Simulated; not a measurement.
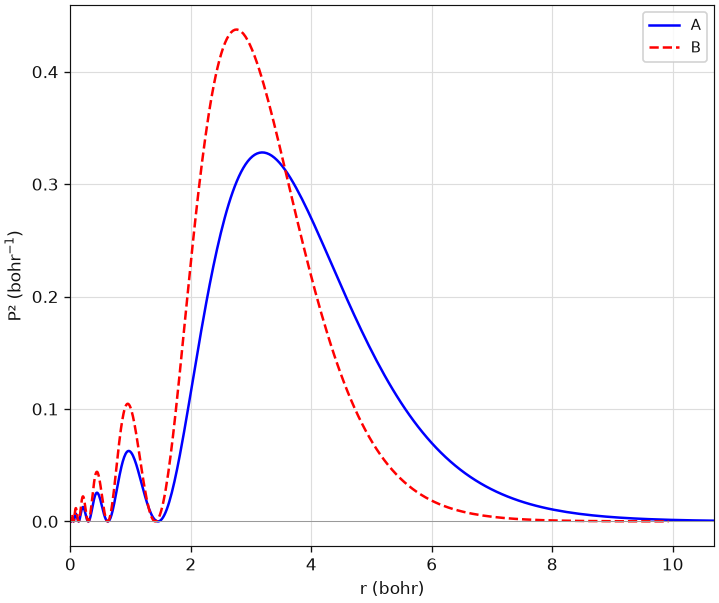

Two charge states of nobelium were computed: No in [Rn] 5f14 7s2; No⁺ in [Rn] 5f12 6d1 7s2. Method: scalar-relativistic Kohn-Sham, r2SCAN, spin-unpolarised, spherical densities, finite nucleus; computed with the in-house radial solver.

The plot shows P² of the 7s orbital in both runs (large components where relativistic).

Which curve belongs to which run?

A is No in [Rn] 5f14 7s2 (⟨r⟩ = 3.82 bohr, eigenvalue −4.21 eV); B is No⁺ in [Rn] 5f12 6d1 7s2 (⟨r⟩ = 3.13 bohr, eigenvalue −12.2 eV). Fewer electrons screen less, so the orbital shrinks.

Timing: of two timed runs behind this, the shorter took 0.23 s of wall time and the longer 0.26 s, on one thread (processor not recorded).
